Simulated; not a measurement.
**[BPH5]− (SMILES [BH3-]P): methods side by side**

[BPH5]− has 7 atoms, charge -1, and is taken as a singlet. SMILES: `[BH3-]P`. Geometry: relaxed at GFN2-xTB.

```xyz
7

B    -0.5061   -0.5199   -0.3638
P     0.6975    0.3002    0.9953
H    -1.5844   -0.6442    0.1744
H    -0.0274   -1.6012   -0.6273
H    -0.5575    0.2056   -1.3303
H     0.2191    1.5995    0.9711
H     1.7588    0.6600    0.1807
```

Each level gives the energy change with the P2–H6 bond stretched from 1.385 to 2.077 Å (eV). The values are calculated.

```tsv
level	kind	program	value (eV)	less FCI/STO-3G	CPU time (all runs)
BLYP/STO-3G (restricted)	GGA	unnamed code	2.07	-0.22	2 s
PBE/STO-3G (restricted)	GGA	unnamed code	2.18	-0.11	2.2 s
r2SCAN/STO-3G (restricted)	meta-GGA	unnamed code	2.38	+0.09	4.4 s
r2SCAN0/STO-3G (restricted)	hybrid meta-GGA	unnamed code	2.67	+0.38	4.2 s
CAM-B3LYP/STO-3G (restricted)	range-separated hybrid	unnamed code	2.65	+0.36	2.3 s
wB97X/STO-3G (restricted)	range-separated hybrid	unnamed code	2.75	+0.46	9.1 s
B2PLYP/STO-3G (restricted)	double hybrid	unnamed code	2.56	+0.27	2.8 s
RPA@PBE/STO-3G (restricted)	RPA	unnamed code	2.23	-0.06	3 s
CCSD(T)/STO-3G (restricted)	coupled cluster or CI	unnamed code	2.29	0.00	0.24 s
FCI/STO-3G	exact in the basis	unnamed code	2.29	0.00	20 s
```

FCI/STO-3G is exact within its basis and frozen core, so for wave-function methods in that basis the difference is their error; functionals converge differently with the basis, so for them it is only a difference. Sets without diffuse functions describe the anion poorly. The first shape isn't each level's own minimum. The values span 2.07 to 2.75 eV. All rows use very small basis sets, so none should be taken for the real molecule's value. In so small a basis fixed costs decide the times, and correlated methods can beat functionals. Times are those of the runs behind each value, whatever else they computed, on shared processors: orders of magnitude only.

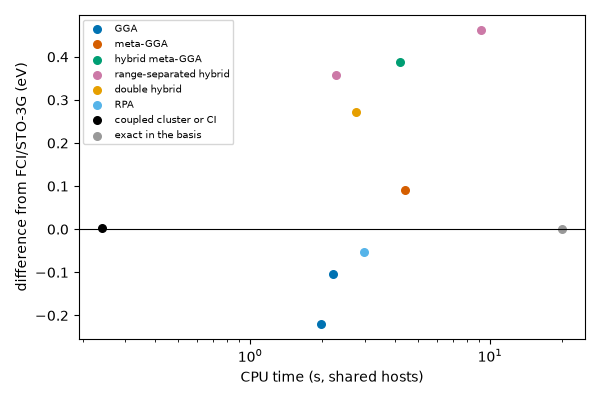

Difference from FCI/STO-3G against processor time, one point a level.

Hardware used for the timed runs behind this: one thread of Arm Neoverse V2. The hosts were shared with other jobs. The program was a development build.
